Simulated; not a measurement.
**B6Br: a trial structure relaxed**

Where does this trial cell of B6Br go when cell and atoms are let free?

Computed with an electronic-structure code (DFT PBE, scalar-relativistic, plane waves, PAW, unless a step's input says otherwise).

1 further run of the same task is left out (for a known fault of the program). Runs told in other sessions of the task aren't counted.

## (1) The structure to begin with

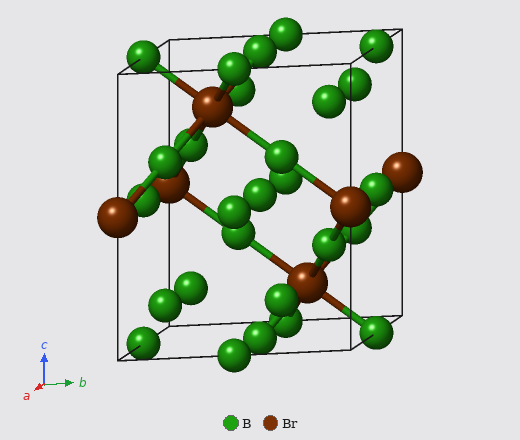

Start, viewed slightly off an axis; boron green, bromine brown. Atoms on the faces are drawn again on the opposite ones. The cell drawn here is the conventional one.

Structure file:

```xyz
7
Lattice="3.1696 1.8300 2.4999 -3.1696 1.8300 2.4999 0.0000 -3.6599 2.4999" Properties=species:S:1:pos:R:3 pbc="T T T"
B     0.0000    1.8300    2.4999
B    -1.5848   -0.9150    2.4999
B     1.5848   -0.9150    2.4999
B     0.0000   -1.8300    1.2500
B     1.5848    0.9150    1.2500
B    -1.5848    0.9150    1.2500
Br    0.0000    0.0000    3.7499
```

The cell is invented: random cell by space group and Wyckoff sites (R-3m, No. 166). Its size is a rough estimate.

## (2) A first look at the guess

Input file input.yaml:

```yaml
crystal:
  lattice:
    - [3.16956964, 1.82995189, 2.49994463]
    - [-3.16956964, 1.82995189, 2.49994463]
    - [0.0, -3.65990377, 2.49994463]
  atoms:
    - { symbol: B, position: [0.5, 0.5, 0.0] }
    - { symbol: B, position: [0.0, 0.5, 0.5] }
    - { symbol: B, position: [0.5, 0.0, 0.5] }
    - { symbol: B, position: [0.0, 0.0, 0.5] }
    - { symbol: B, position: [0.5, 0.0, 0.0] }
    - { symbol: B, position: [0.0, 0.5, 0.0] }
    - { symbol: Br, position: [0.5, 0.5, 0.5] }
basis:
  ecutwfc: 420
kpoints:
  mp_grid: { grid: [6, 6, 6] }
hamiltonian:
  xc: pbe
scf:
  occupations: { method: gaussian, width: 0.1 }
  lower_state_search: "off"
output:
  forces: true
  stress: true
  eigenvalues: true
```

Command:

```
$ dft run input.yaml --threads 1 --pin off --max-ram 2560MiB --backend cpu --events-out ev --progress --plain --runs-dir out
```

Log (excerpt; [...] marks lines left out):

```text
[...]
SCF converged after 7 iterations
Free energy (F): -3704.539579 eV
[...]
E sigma→0 (E₀):  -3704.537023 eV
Entropy (-TS):   -0.005113 eV (-0.730 meV/atom)
Fermi energy:    6.314209 eV
[...]
--- Forces (eV/Å), atoms counted from 1 ---
  atom   1  B      0.00000000     0.00000000     0.00000000
  atom   2  B      0.00000000     0.00000000     0.00000000
  atom   3  B      0.00000000     0.00000000     0.00000000
  atom   4  B      0.00000000     0.00000000     0.00000000
  atom   5  B      0.00000000    -0.00000000    -0.00000000
  atom   6  B     -0.00000000     0.00000000     0.00000000
  atom   7  Br     0.00000000    -0.00000000    -0.00000000
[...]
--- Stress (GPa, compression-positive) ---
      -25.697398       0.000000       0.000000
        0.000000     -25.697398       0.000000
        0.000000       0.000000     -18.639781
  P = ⅓ Tr σ = -23.3449 GPa (-233.449 kbar)
--- Band table (eV; the first three rows and the last of 32) ---
  k-point 0: bands = ["-12.1166", "-2.6597", "-1.7034", "-1.7034", "-1.6495", "-0.2176", "-0.2176", "4.1735", "4.1735", "4.4041", "4.5933", "4.7663", "4.7663", "6.1089", "6.1089", "8.3577", "9.7273", "9.7273", "10.1817", "12.3751"]
[...]
```

Run time: 2.5 s. Hardware: 1 thread of Intel Xeon at 2.80GHz (Skylake/Cascade Lake), shared host; peak memory 0.4 GiB.

From the probe: pressure -23.3 GPa, largest force 0.00 eV/Å, gap on this mesh none (metal). A guess like this is first relaxed loosely on the coarse mesh.

## (3) Coarse relaxation

input.yaml: that of step 2 with these lines changed.

```diff
@@ -26 +26,6 @@
   eigenvalues: true
+relax:
+  adjacent_minimum: "off"
+  f_tol: 0.04
+  max_steps: 70
+  cell: { stress_tol: 0.4 }
```

Command:

```
$ dft run input.yaml --threads 1 --pin off --max-ram 2560MiB --backend cpu --events-out ev --progress --plain --runs-dir out
```

Log:

```text
Warning: RAYON_NUM_THREADS=1 ignored (pool sized by the plan → 1); use --threads N
Engine: dft, x86_64-unknown-linux-gnu
Pseudopotentials: kind: paw
Pseudopotential: B, paw, valence charge 3, recommended cutoff 420 eV (normal), B.paw
Pseudopotential: Br, paw, valence charge 7, recommended cutoff 420 eV (normal), Br.paw
Functional definition: PBE
  parameter kappa = 0.804
  parameter beta = 0.06672455060314922
  exchange = pbe_x(kappa = kappa, mu = beta*pi^2/3)
  correlation = pbe_c(beta = beta)
Crystal: 7 atoms, lattice volume = 87.000 Å³
Basis set: ecut = 420 eV, 1731 PW (Γ), exchange–correlation on 60×60×60 points (8 copies of the dense FFT grid, shifted against one another)
Bands: 20, of which v1, the nominal top of the filled ones, is band 13 counted from 1 (12 counted from 0)
Symmetry: 12 space group operations
Space group: R-3m (ITA 166), of the structure as read, at distance tolerance 4.4e-5 Å
k-points: 32 of 216
Non-local potential: B, projectors of the file, l = 0: 2, l = 1: 2, l = 2: 1
Non-local potential: Br, projectors of the file, l = 0: 2, l = 1: 2, l = 2: 2
PAW form: soft (Blöchl's): semilocal exchange-correlation on the pseudo side does not see the compensation charge
PAW one-centre angular grid: B, 110 points (default); XC on 64 Gauss nodes
PAW one-centre angular grid: Br, 110 points (default); XC on 64 Gauss nodes
Initial density: superposition of atomic densities (neutral atoms: chi_scale 0, normalization atom), corrected by the library's trained network
Initial wavefunctions: pseudopotential atomic-orbital guess
Functional: x = pbe(κ = 0.804, μ = 0.2195149727645171), c = pbe(β = 0.06672455060314922)
SCF iter   1: F=—  HF=-3704.547668 eV  |F-HF|=—  |Δ(HF+E_count)|=         —  Δρ=5.10e-3  dr2=4.11e-2  ethr=1.77e-3  ⟨swp⟩=8.5  Hψ=3673  notcnv=0
preconditioner: auto → Kerker (q_TF=auto, 2.216 Å⁻¹)  [metal: Δε(μ)=0.140 eV  Ē_g=8.836 eV  σ=0.100 eV  W_gap=0.50  n_scr=18 (ndim 8)  ℏωp=19.9 eV  f_vac=0.000  D(μ)=1.05/eV (n_scr^D=6)]
SCF iter   2: F=—  HF=-3704.541501 eV  |F-HF|=—  |Δ(HF+E_count)|=   6.17e-3  Δρ=2.63e-3  dr2=1.10e-2  ethr=1.64e-4  ⟨swp⟩=1.5  Hψ=981  notcnv=0  defer=1
SCF iter   3: F=—  HF=-3704.539558 eV  |F-HF|=—  |Δ(HF+E_count)|=   1.94e-3  Δρ=4.88e-4  dr2=1.87e-4  ethr=4.42e-5  ⟨swp⟩=2.2  Hψ=960  notcnv=0  defer=1
SCF iter   4: F=—  HF=-3704.539562 eV  |F-HF|=—  |Δ(HF+E_count)|=   3.70e-6  Δρ=8.80e-5  dr2=1.76e-5  ethr=7.50e-7  ⟨swp⟩=2.4  Hψ=963  notcnv=0  defer=1
SCF iter   5: F=—  HF=-3704.539579 eV  |F-HF|=—  |Δ(HF+E_count)|=   1.70e-5  Δρ=3.72e-5  dr2=1.68e-6  ethr=7.02e-8  ⟨swp⟩=2.2  Hψ=897  notcnv=0  defer=1
SCF iter   6: F=—  HF=-3704.539579 eV  |F-HF|=—  |Δ(HF+E_count)|=   3.66e-7  Δρ=1.26e-5  dr2=2.35e-7  ethr=6.73e-9  ⟨swp⟩=2.1  Hψ=850  notcnv=0  defer=1
SCF iter   7: F=-3704.539579 eV  HF=-3704.539579 eV  |F-HF|=3.43e-9  |Δ(HF+E_count)|=   4.27e-8  Δρ=2.90e-6  dr2=8.41e-9  ethr=4.00e-10  ⟨swp⟩=9.7  Hψ=2977  notcnv=0
SCF 1 converged in 7 iterations: F = -3704.539579 eV  dr2 = 8.41e-9
relax step   1: F+E_penalty+E_count = -3704.53957919 eV  Δ(F+E_penalty+E_count) = +0.000e0 eV  max|allowed force component| = 2.930e-30 eV/Å  Δτ_max = 0.0000 Å  P = -23.345 GPa  Ω = 87.000 Å³  (7 SCF iters, dr2 threshold 1.00e-7 eV, accepted)
Crystal: 7 atoms, lattice volume = 76.306 Å³
Basis set: ecut = 420 eV, 1485 PW (Γ), exchange–correlation on 60×60×60 points (8 copies of the dense FFT grid, shifted against one another)
Initial density: handed on by an earlier stage of this run
Initial wavefunctions: those handed on with the density
iter 1 solved again at ethr=6.74e-4 eV; its pass at ethr=3.10e-3 eV (dr2=1.69e-1 eV) is discarded
SCF iter   1: F=—  HF=-3706.019792 eV  |F-HF|=—  |Δ(HF+E_count)|=         —  Δρ=1.18e-2  dr2=1.70e-1  ethr=6.74e-4  ⟨swp⟩=1.3  Hψ=4582  notcnv=0
preconditioner: auto → Kerker (q_TF=auto, 2.265 Å⁻¹)  [metal: Δε(μ)=0.061 eV  Ē_g=9.522 eV  σ=0.100 eV  W_gap=0.31  n_scr=18 (ndim 8)  ℏωp=21.3 eV  f_vac=0.000  D(μ)=1.85/eV (n_scr^D=12)]
SCF iter   2: F=—  HF=-3705.974833 eV  |F-HF|=—  |Δ(HF+E_count)|=   4.50e-2  Δρ=5.86e-3  dr2=4.13e-2  ethr=6.74e-4  ⟨swp⟩=2.5  Hψ=1035  notcnv=0
SCF iter   3: F=—  HF=-3705.961484 eV  |F-HF|=—  |Δ(HF+E_count)|=   1.33e-2  Δρ=1.27e-3  dr2=1.20e-3  ethr=1.65e-4  ⟨swp⟩=2.2  Hψ=974  notcnv=0
SCF iter   4: F=—  HF=-3705.961400 eV  |F-HF|=—  |Δ(HF+E_count)|=   8.40e-5  Δρ=2.13e-4  dr2=3.92e-5  ethr=4.80e-6  ⟨swp⟩=2.5  Hψ=1149  notcnv=0
SCF iter   5: F=—  HF=-3705.961387 eV  |F-HF|=—  |Δ(HF+E_count)|=   1.30e-5  Δρ=6.36e-5  dr2=5.58e-6  ethr=1.57e-7  ⟨swp⟩=2.6  Hψ=996  notcnv=0
SCF iter   6: F=-3705.961389 eV  HF=-3705.961389 eV  |F-HF|=7.83e-8  |Δ(HF+E_count)|=   1.68e-6  Δρ=1.95e-5  dr2=4.61e-7  ethr=2.80e-9  ⟨swp⟩=6.6  Hψ=3620  notcnv=0
SCF 2 converged in 6 iterations: F = -3705.961389 eV  dr2 = 4.61e-7
relax step   2: F+E_penalty+E_count = -3705.96138893 eV  Δ(F+E_penalty+E_count) = -1.422e0 eV  max|allowed force component| = 1.103e-30 eV/Å  Δτ_max = 0.0000 Å  P = -16.438 GPa  Ω = 76.306 Å³  energy of the carried Pulay correction = +9.729e-3 eV  (6 SCF iters, dr2 threshold 7.00e-7 eV, accepted)
Crystal: 7 atoms, lattice volume = 65.589 Å³
Basis set: ecut = 420 eV, 1309 PW (Γ), exchange–correlation on 60×60×60 points (8 copies of the dense FFT grid, shifted against one another)
iter 1 solved again at ethr=1.02e-3 eV; its pass at ethr=3.10e-3 eV (dr2=2.54e-1 eV) is discarded
SCF iter   1: F=—  HF=-3706.660352 eV  |F-HF|=—  |Δ(HF+E_count)|=         —  Δρ=1.71e-2  dr2=2.55e-1  ethr=1.02e-3  ⟨swp⟩=1.1  Hψ=4789  notcnv=0
preconditioner: auto → Kerker (q_TF=auto, 2.323 Å⁻¹)  [metal: Δε(μ)=0.017 eV  Ē_g=10.555 eV  σ=0.100 eV  W_gap=0.10  n_scr=18 (ndim 8)  ℏωp=22.9 eV  f_vac=0.000  D(μ)=2.02/eV (n_scr^D=18)]
SCF iter   2: F=—  HF=-3706.590039 eV  |F-HF|=—  |Δ(HF+E_count)|=   7.03e-2  Δρ=8.52e-3  dr2=6.31e-2  ethr=1.02e-3  ⟨swp⟩=2.9  Hψ=1128  notcnv=0
SCF iter   3: F=—  HF=-3706.568447 eV  |F-HF|=—  |Δ(HF+E_count)|=   2.16e-2  Δρ=1.60e-3  dr2=1.71e-3  ethr=2.52e-4  ⟨swp⟩=2.0  Hψ=1119  notcnv=0
SCF iter   4: F=—  HF=-3706.568262 eV  |F-HF|=—  |Δ(HF+E_count)|=   1.84e-4  Δρ=3.51e-4  dr2=9.83e-5  ethr=6.84e-6  ⟨swp⟩=2.7  Hψ=1106  notcnv=0  defer=1
SCF iter   5: F=—  HF=-3706.568268 eV  |F-HF|=—  |Δ(HF+E_count)|=   5.32e-6  Δρ=9.33e-5  dr2=9.10e-6  ethr=3.93e-7  ⟨swp⟩=2.2  Hψ=976  notcnv=0  defer=1
SCF iter   6: F=-3706.568270 eV  HF=-3706.568270 eV  |F-HF|=7.64e-8  |Δ(HF+E_count)|=   1.87e-6  Δρ=2.34e-5  dr2=5.18e-7  ethr=2.80e-9  ⟨swp⟩=6.8  Hψ=3717  notcnv=0
SCF 3 converged in 6 iterations: F = -3706.568270 eV  dr2 = 5.18e-7
relax step   3: F+E_penalty+E_count = -3706.56826973 eV  Δ(F+E_penalty+E_count) = -6.069e-1 eV  max|allowed force component| = 9.955e-31 eV/Å  Δτ_max = 0.0000 Å  P = +1.300 GPa  Ω = 65.589 Å³  energy of the carried Pulay correction = +2.088e-2 eV  (6 SCF iters, dr2 threshold 7.00e-7 eV, accepted)
Crystal: 7 atoms, lattice volume = 66.293 Å³
Basis set: ecut = 420 eV, 1321 PW (Γ), exchange–correlation on 60×60×60 points (8 copies of the dense FFT grid, shifted against one another)
iter 1 solved again at ethr=6.91e-6 eV; its pass at ethr=3.10e-3 eV (dr2=1.73e-3 eV) is discarded
SCF iter   1: F=—  HF=-3706.567394 eV  |F-HF|=—  |Δ(HF+E_count)|=         —  Δρ=1.52e-3  dr2=1.75e-3  ethr=6.91e-6  ⟨swp⟩=2.2  Hψ=4446  notcnv=0
preconditioner: auto → Kerker (q_TF=auto, 2.319 Å⁻¹)  [metal: Δε(μ)=0.029 eV  Ē_g=10.560 eV  σ=0.100 eV  W_gap=0.16  n_scr=18 (ndim 8)  ℏωp=22.8 eV  f_vac=0.000  D(μ)=1.50/eV (n_scr^D=6)]
SCF iter   2: F=—  HF=-3706.567010 eV  |F-HF|=—  |Δ(HF+E_count)|=   3.83e-4  Δρ=7.99e-4  dr2=4.61e-4  ethr=6.91e-6  ⟨swp⟩=2.0  Hψ=943  notcnv=0
SCF iter   3: F=—  HF=-3706.566901 eV  |F-HF|=—  |Δ(HF+E_count)|=   1.09e-4  Δρ=1.47e-4  dr2=1.33e-5  ethr=1.85e-6  ⟨swp⟩=2.2  Hψ=1007  notcnv=0
SCF iter   4: F=-3706.566902 eV  HF=-3706.566902 eV  |F-HF|=3.28e-8  |Δ(HF+E_count)|=   7.94e-7  Δρ=2.60e-5  dr2=4.67e-7  ethr=2.80e-9  ⟨swp⟩=5.9  Hψ=3793  notcnv=0
SCF 4 converged in 4 iterations: F = -3706.566902 eV  dr2 = 4.67e-7
relax step   4: F+E_penalty+E_count = -3706.56690167 eV  Δ(F+E_penalty+E_count) = +1.368e-3 eV  max|allowed force component| = 1.471e-29 eV/Å  Δτ_max = 0.0000 Å  P = -0.379 GPa  Ω = 66.293 Å³  energy of the carried Pulay correction = +2.008e-2 eV  (4 SCF iters, dr2 threshold 7.00e-7 eV, rejected (line search))
Crystal: 7 atoms, lattice volume = 66.126 Å³
iter 1 solved again at ethr=9.04e-7 eV; its pass at ethr=3.10e-3 eV (dr2=2.26e-4 eV) is discarded
SCF iter   1: F=—  HF=-3706.571408 eV  |F-HF|=—  |Δ(HF+E_count)|=         —  Δρ=5.35e-4  dr2=1.60e-4  ethr=9.04e-7  ⟨swp⟩=3.0  Hψ=4482  notcnv=0
preconditioner: auto → Kerker (q_TF=auto, 2.320 Å⁻¹)  [metal: Δε(μ)=0.060 eV  Ē_g=10.572 eV  σ=0.100 eV  W_gap=0.32  n_scr=18 (ndim 8)  ℏωp=22.8 eV  f_vac=0.000  D(μ)=1.59/eV (n_scr^D=6)]
SCF iter   2: F=—  HF=-3706.571394 eV  |F-HF|=—  |Δ(HF+E_count)|=   1.37e-5  Δρ=3.06e-4  dr2=4.80e-5  ethr=6.39e-7  ⟨swp⟩=1.1  Hψ=667  notcnv=0
SCF iter   3: F=—  HF=-3706.571392 eV  |F-HF|=—  |Δ(HF+E_count)|=   2.12e-6  Δρ=4.71e-5  dr2=1.09e-6  ethr=1.92e-7  ⟨swp⟩=2.6  Hψ=1053  notcnv=0
SCF iter   4: F=—  HF=-3706.571395 eV  |F-HF|=—  |Δ(HF+E_count)|=   2.77e-6  Δρ=9.18e-6  dr2=3.80e-8  ethr=4.37e-9  ⟨swp⟩=2.6  Hψ=1041  notcnv=0
SCF iter   5: F=-3706.571395 eV  HF=-3706.571395 eV  |F-HF|=4.31e-10  |Δ(HF+E_count)|=   1.70e-8  Δρ=1.86e-6  dr2=1.66e-9  ethr=1.79e-11  ⟨swp⟩=6.6  Hψ=2980  notcnv=0
SCF 5 converged in 5 iterations: F = -3706.571395 eV  dr2 = 1.66e-9
relax step   5: F+E_penalty+E_count = -3706.57139491 eV  Δ(F+E_penalty+E_count) = -3.125e-3 eV  max|allowed force component| = 1.420e-29 eV/Å  Δτ_max = 0.0000 Å  P = +0.007 GPa  Ω = 66.126 Å³  energy of the carried Pulay correction = +2.027e-2 eV  (5 SCF iters, accepted)
Initial wavefunctions: pseudopotential atomic-orbital guess (no wavefunctions were taken with the density)
iter 1 solved again at ethr=3.26e-7 eV; its pass at ethr=3.10e-3 eV (dr2=8.15e-5 eV) is discarded
SCF iter   1: F=—  HF=-3706.563184 eV  |F-HF|=—  |Δ(HF+E_count)|=         —  Δρ=3.21e-4  dr2=6.79e-6  ethr=3.26e-7  ⟨swp⟩=4.1  Hψ=5871  notcnv=0
preconditioner: auto → Kerker (q_TF=auto, 2.320 Å⁻¹)  [metal: Δε(μ)=0.057 eV  Ē_g=10.574 eV  σ=0.100 eV  W_gap=0.30  n_scr=18 (ndim 8)  ℏωp=22.8 eV  f_vac=0.000  D(μ)=1.59/eV (n_scr^D=6)]
SCF iter   2: F=—  HF=-3706.563222 eV  |F-HF|=—  |Δ(HF+E_count)|=   3.75e-5  Δρ=1.73e-4  dr2=1.95e-6  ethr=2.71e-8  ⟨swp⟩=2.2  Hψ=1019  notcnv=0
SCF iter   3: F=—  HF=-3706.563238 eV  |F-HF|=—  |Δ(HF+E_count)|=   1.61e-5  Δρ=7.03e-6  dr2=1.57e-8  ethr=7.81e-9  ⟨swp⟩=2.0  Hψ=1008  notcnv=0
SCF iter   4: F=-3706.563238 eV  HF=-3706.563238 eV  |F-HF|=1.90e-10  |Δ(HF+E_count)|=   5.71e-9  Δρ=9.56e-7  dr2=6.52e-10  ethr=1.79e-11  ⟨swp⟩=7.1  Hψ=3113  notcnv=0
SCF 6 converged in 4 iterations: F = -3706.563238 eV  dr2 = 6.52e-10
relax step   6: F+E_penalty+E_count = -3706.56323813 eV  Δ(F+E_penalty+E_count) = +8.157e-3 eV  max|allowed force component| = 3.494e-30 eV/Å  Δτ_max = 0.0000 Å  P = -0.166 GPa  Ω = 66.126 Å³  stress off target by 1.74e-1 GPa  SCF on the basis re-selected at this cell (its energy is not comparable with the rows above)  (4 SCF iters)
basis re-selected at this cell: Δ(F+E_penalty+E_count) = +8.157e-3 eV, ΔP = -0.173 GPa vs the last step (what re-selecting the basis moved, of the pressure what is left beyond the Pulay correction that the steps carried, after the strain that the cell walked since its last selection, with what the two solves' SCF thresholds leave and, on support functions, any second-order correction that the steps lacked; it is no measure of the basis error at this ecutwfc). This SCF's stress stands 1.74e-1 GPa from its target on what of the cell is left free (relax.cell.stress_tol is 4.00e-1 GPa) and its largest allowed force component is 3.49e-30 eV/Å (relax.f_tol is 4.00e-2 eV/Å): within both
SCF converged after 4 iterations
Free energy (F): -3706.563238 eV
Harris-Foulkes:  -3706.563238 eV  (|F-HF|=1.90e-10)
Internal energy: -3706.555293 eV  (E = F + TS)
E sigma→0 (E₀):  -3706.559265 eV
Entropy (-TS):   -0.007945 eV (-1.135 meV/atom)
Fermi energy:    9.689321 eV
--- Per-component energies (eV) ---
  E_band       = 64.114049
  E_kinetic    = 403.297046
  E_local      = -279.452807  (includes V_loc(G=0)·N_el)
  E_nonlocal   = 144.631989
  E_hartree    = 73.669901
  E_xc         = -451.002637
  E_vxc        = -324.911555  (∫ρ·V_xc dr)
  E_paw        = -2717.610881  (= ΣΔE_a)
  E_vpaw       = -26.790157  (= ΣTr[D̂ρ^β])
  E_aug_tail   = -0.000010  (compensation charges beyond the density's cutoff)
  E_ewald      = -880.087893
  E_smearing   = -0.007945  (= −TS)
  E_closure    = -0.000000  (closes the sum)
  Σ components = -3706.563238   (vs F -3706.563238, Δ=0.00e0)
--- Forces (eV/Å), atoms counted from 1 ---
  atom   1  B      0.00000000     0.00000000    -0.00000000
  atom   2  B      0.00000000     0.00000000     0.00000000
  atom   3  B     -0.00000000     0.00000000    -0.00000000
  atom   4  B     -0.00000000    -0.00000000     0.00000000
  atom   5  B      0.00000000    -0.00000000     0.00000000
  atom   6  B     -0.00000000     0.00000000     0.00000000
  atom   7  Br     0.00000000     0.00000000     0.00000000
  max |Σ_I F_I| component: 5.00e-30 eV/Å
--- Stress (GPa, compression-positive) ---
       -0.174317       0.000000      -0.000000
        0.000000      -0.174317       0.000000
        0.000000       0.000000      -0.149802
  P = ⅓ Tr σ = -0.1661 GPa (-1.661 kbar)
--- Band table (eV; the first three rows and the last of 32) ---
  k-point 0: bands = ["-10.7219", "-0.3660", "-0.3660", "-0.3659", "-0.0711", "2.4568", "2.4568", "7.0699", "7.0699", "7.0711", "7.2091", "7.2101", "7.2101", "11.0130", "11.0130", "13.6427", "13.9788", "13.9788", "13.9802", "15.2750"]
  k-point 1: bands = ["-10.6623", "-1.7679", "-0.2459", "-0.2458", "0.7510", "2.6121", "3.5558", "6.4820", "6.5477", "6.5480", "6.7668", "7.2479", "7.2491", "11.1626", "12.0713", "13.5417", "13.5427", "13.7002", "14.4381", "15.4397"]
  k-point 2: bands = ["-10.5353", "-2.9481", "0.0286", "0.0287", "1.1077", "3.0483", "5.0548", "5.3023", "5.5439", "5.5441", "7.2283", "7.4758", "7.4769", "11.3496", "12.7698", "12.7709", "13.0869", "14.2507", "14.3523", "15.8435"]
  k-point 31: bands = ["-10.0541", "-1.8749", "-1.8749", "-1.8744", "1.3855", "1.3855", "1.3862", "5.6949", "9.6993", "9.6993", "9.7000", "10.3098", "10.3098", "13.0779", "13.0781", "13.0781", "13.1472", "13.1472", "13.1472", "14.7764"]
--- Relaxed structure (5 steps of the walk, 4 accepted, 1 SCFs on fresh bases) ---
  F+E_penalty+E_count = -3706.56323813 eV   max|allowed force component| = 3.494e-30 eV/Å   (the final SCF, on the basis selected at the relaxed cell)
  cell:  # Å, volume = 66.1258 Å³
    - [2.859477966363994, 1.650920375178469, 2.334567950931653]
    - [-2.859477966363994, 1.650920375178469, 2.334567950931653]
    - [4.310112742380617e-34, -3.3018407456876986, 2.3345679542335667]
  atoms:
    - { symbol: B, position: [0.5, 0.5, -5.551115123125783e-17] }
    - { symbol: B, position: [-5.551115123125783e-17, 0.5, 0.5] }
    - { symbol: B, position: [0.5, -5.551115123125783e-17, 0.5] }
    - { symbol: B, position: [2.7755575615628914e-17, 2.7755575615628914e-17, 0.5] }
    - { symbol: B, position: [0.5, 0.0, -2.7755575615628914e-17] }
    - { symbol: B, position: [0.0, 0.5, -2.7755575615628914e-17] }
    - { symbol: Br, position: [0.49999999999999994, 0.49999999999999994, 0.5] }
```

It took 16 s on 1 thread of Intel Xeon at 2.80GHz (Skylake/Cascade Lake), shared host; peak memory 0.42 GiB.

The steps of the relaxation:

| step | energy from step 1 (eV/cell) | largest force component (eV/Å) | pressure (GPa) | volume (Å³) |
| --- | --- | --- | --- | --- |
| 1 | 0.0000 | 0.0000 | -23.34 | 87.00 |
| 2 | -1.4218 | 0.0000 | -16.44 | 76.31 |
| 3 | -2.0287 | 0.0000 | 1.30 | 65.59 |
| 4 | -2.0273 | 0.0000 | -0.38 | 66.29 |
| 5 | -2.0318 | 0.0000 | 0.01 | 66.13 |
| 6 | -2.0237 | 0.0000 | -0.17 | 66.13 |

Step 1 is the start. Step 6 repeats the geometry before it on a plane-wave basis chosen anew for that cell, so its energy need not be comparable with the rows above. Step 4 was tried and not accepted.

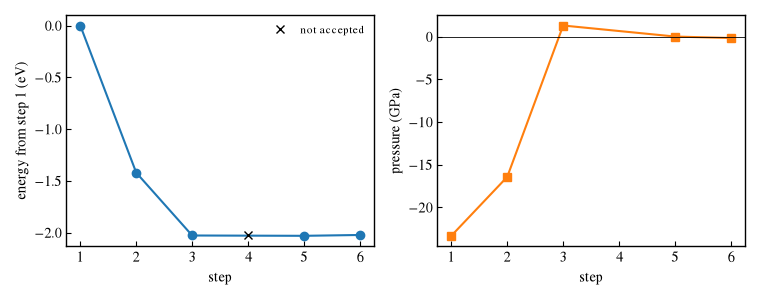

Energy and pressure along the relaxation.

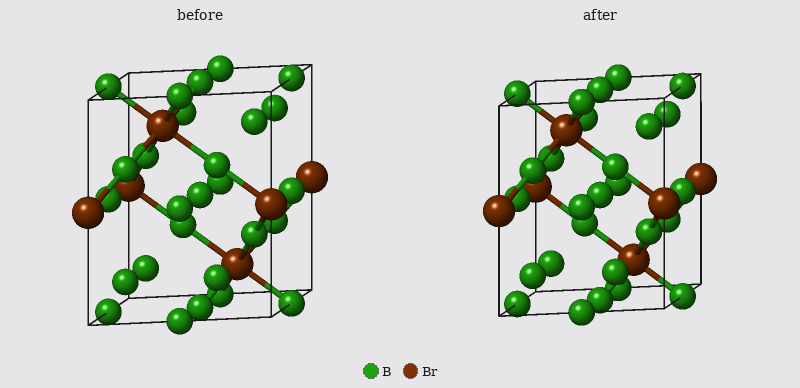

Before and after, at one scale.

Lengths and angles in the start's conventional setting:

|  | before | after | change |
| --- | --- | --- | --- |
| a (Å) | 6.339 | 5.719 | -9.8 % |
| b (Å) | 6.339 | 5.719 | -9.8 % |
| c (Å) | 7.500 | 7.004 | -6.6 % |
| volume (Å³/atom) | 12.43 | 9.45 | -24.0 % |
| shortest distance (Å) | 2.216 | 2.022 | -8.8 % |
| space group (0.01 Å) | R-3m | Pm-3m | changed |

(Continued in part 2 of 2.)
